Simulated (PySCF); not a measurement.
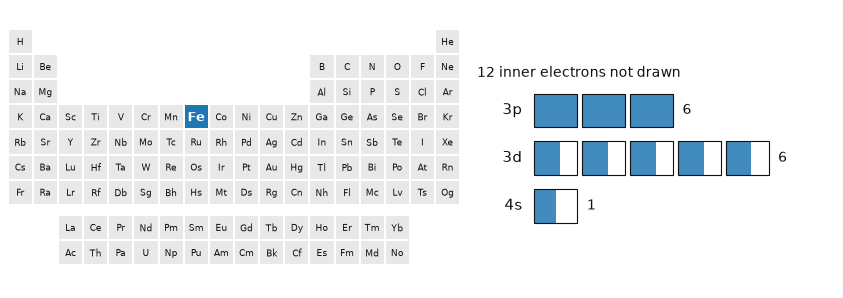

Figure 1. Left, the place of iron in the periodic table; right, the outer shells of the nominal configuration: a box for each of the 2l + 1 orbitals, shaded by the share of the shell that is filled, with the electron count at the right.

## Atomic calculation for Fe⁺

- system: Fe⁺, configuration 1s2 2s2 2p6 3s2 3p6 3d6 4s1, multiplicity 6.
- method: unrestricted wB97X-V, def2-TZVPPD, non-relativistic, point nucleus (PySCF)

## Results in brief

```
      quantity                      value
       outcome                  converged
  total energy         −1263.2184 hartree
kinetic energy          1261.5000 hartree
          ⟨S²⟩                      8.751
          ⟨L²⟩                       6.01
SCF iterations                          7
      hardware  1 CPU thread, shared host
      CPU time      2 s (integrals apart)
```

## Input
```python
from pyscf import gto, scf, dft, mp, cc
import basis_set_exchange as bse
mol = gto.M(atom="Fe 0 0 0", charge=1, spin=5, symmetry="D2h",
            basis=gto.basis.parse(bse.get_basis("def2-TZVPPD", elements=["Fe"], fmt="nwchem")))
mf = dft.UKS(mol, xc="WB97X_V")
mf.irrep_nelec = {'Ag': (6, 3), 'B1g': (1, 1), 'B2g': (1, 0), 'B3g': (1, 0), 'B1u': (2, 2), 'B2u': (2, 2), 'B3u': (2, 2)}
mf.kernel()
```

The script is an equivalent of what the driver set up; the driver started from orbitals of its own, so the log can be shorter than this script's would be, and it computed the properties (radii, ⟨L²⟩, response) afterwards. It held the occupations shell by shell, which the script's counts by irreducible representation don't always enforce.

## Log (extracts)
```
damping factor = 0
level_shift factor = 0
DIIS = <class 'pyscf.scf.diis.CDIIS'>
diis_start_cycle = 1
diis_space = 10
diis_damp = 0
SCF conv_tol = 1e-09
SCF conv_tol_grad = None
number electrons alpha = 15  beta = 10
XC functionals = WB97X_V
    N. Mardirossian and M. Head-Gordon.,  Phys. Chem. Chem. Phys. 16, 9904-9924 (2014)
NLC functional = WB97X_V
cycle= 1 E= -1263.21793086248  delta_E= -0.00901  |g|= 0.046  |ddm|= 0.124
cycle= 2 E= -1263.21814487702  delta_E= -0.000214  |g|= 0.039  |ddm|= 0.0675
cycle= 3 E= -1263.21842504442  delta_E= -0.00028  |g|= 0.00562  |ddm|= 0.017
cycle= 4 E= -1263.21843890812  delta_E= -1.39e-05  |g|= 0.000549  |ddm|= 0.0168
cycle= 5 E= -1263.21843949447  delta_E= -5.86e-07  |g|= 7.19e-05  |ddm|= 0.00487
cycle= 6 E= -1263.21843950045  delta_E= -5.98e-09  |g|= 5.82e-06  |ddm|= 0.000514
cycle= 7 E= -1263.21843950049  delta_E= -4.21e-11  |g|= 1.15e-06  |ddm|= 1.15e-05
converged SCF energy = -1263.21843950049  <S^2> = 8.7514695  2S+1 = 6.0004898
```

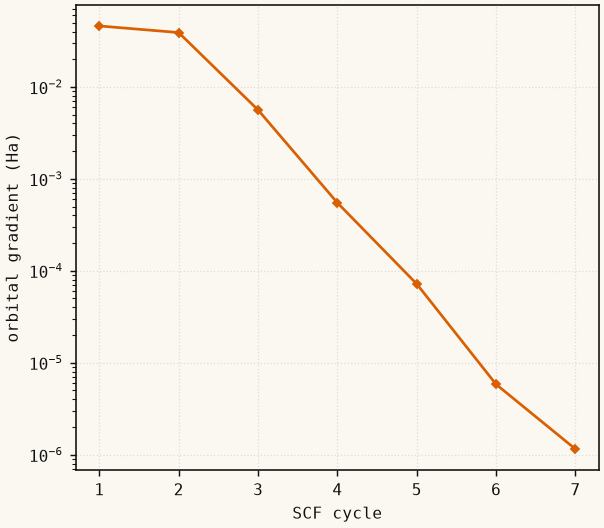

Figure 2. Convergence: orbital gradient against the SCF cycle. The residual falls at every step. It goes from 0.046 to 1.2×10⁻⁶ in 7 steps.

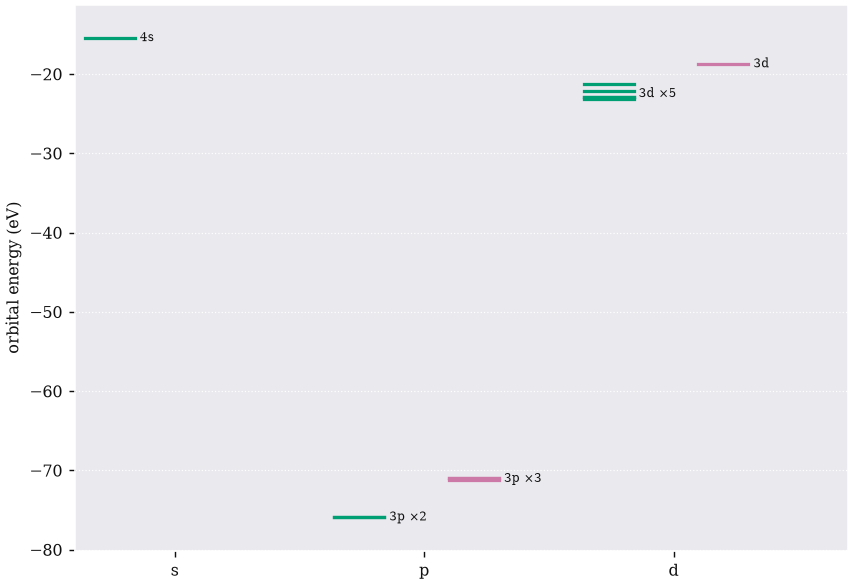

Figure 3. Orbital energies of the mean field, from the top down to −75.9 eV, by angular momentum, α spin at the left of each column and β at the right; ×n counts the orbitals under one label. The highest filled orbital is 4s α at −15.5 eV, the lowest empty one d β at −8.23 eV.
